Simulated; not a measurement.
## Single-point calculation of Si$_{2}$H$_{3}$Cl

The run: single-point calculation of Si$_{2}$H$_{3}$Cl. Method and program: CAM-B3LYP/def2-SVP, RKS.

The geometry was optimised with PBE0/def2-SVP.

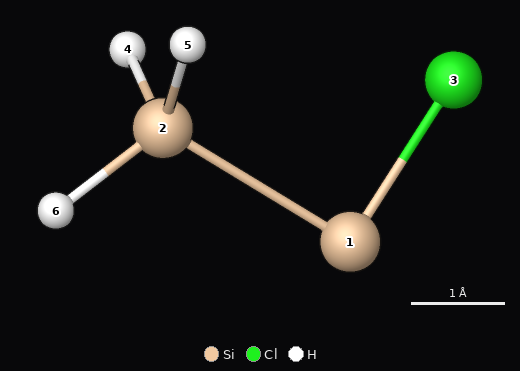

Figure 1. The structure as given in the input (ball-and-stick view, seen at a tilt; atoms are numbered from 1 in the order of the input).

### Input
```yaml
crystal:
  periodic: [false, false, false]
  atoms:
    - symbol: Si
      position_ang: [-0.417812, -0.333952, -0.882772]
    - symbol: Si
      position_ang: [1.232921, -1.058838, 0.737682]
    - symbol: Cl
      position_ang: [-1.920459, -1.586807, -0.104082]
    - symbol: H
      position_ang: [1.415547, -2.541853, 0.624418]
    - symbol: H
      position_ang: [0.731728, -0.746317, 2.115080]
    - symbol: H
      position_ang: [2.565175, -0.398433, 0.554974]
basis:
  gaussian:
    orbitals: def2-SVP
hamiltonian:
  xc: {name: CAM-B3LYP}
```

Run as:
```bash
dft run molecule.yaml --threads 1 --pin off --max-ram 3480MiB --events-out events.jsonl --progress --plain --runs-dir runs
```

### The program's output
```
Functional definition: CAM-B3LYP
  name "CAM-B3LYP"
  parameter alpha = 0.19
  parameter beta = 0.46
  parameter omega = 0.33/bohr
  parameter ac = 0.81
  exchange = (1 - alpha - beta)*b88_x + beta*b88_x_sr(omega) + alpha*exact_x + beta*exact_x_lr(omega)
  correlation = (1 - ac)*vwn5_c + ac*lyp_c
648 factors; integrals over basis functions are off by at most 1.2e-3 eV
285 factors; integrals over basis functions are off by at most 9.0e-6 eV
mean field evaluation 1: about -28317.0744 eV, gradient 1.3e1 eV
mean field evaluation 2: about -28317.3447 eV, gradient 1.2e1 eV
mean field evaluation 4: about -28317.7493 eV, gradient 4.5e-1 eV
mean field evaluation 8: about -28317.7684 eV, gradient 5.8e-3 eV
mean field evaluation 16: about -28317.7684 eV, gradient 3.2e-5 eV
mean field -28317.76836918 eV, -1040.6587930945 hartree, gradient 3.2e-5 eV, S^2 0.000000; 0 other end points of the search recorded, 0 dependent functions left out
reference -28317.76848438 eV, -1040.6587973283 hartree; 24, 24 occupied and 45, 45 virtual orbitals, 648 factors
Total energy: -28317.76848438 eV, -1040.6587973283 hartree
```

### Summary

- outcome: converged
- total energy: −1040.658797 hartree
- basis functions: 69
- SCF solution under orbital rotations: stable
- hardware: 1 thread of AMD EPYC (Zen 5), 32 GiB of memory available, shared host
- wall time: 0.66 s
- peak memory: 0.15 GiB
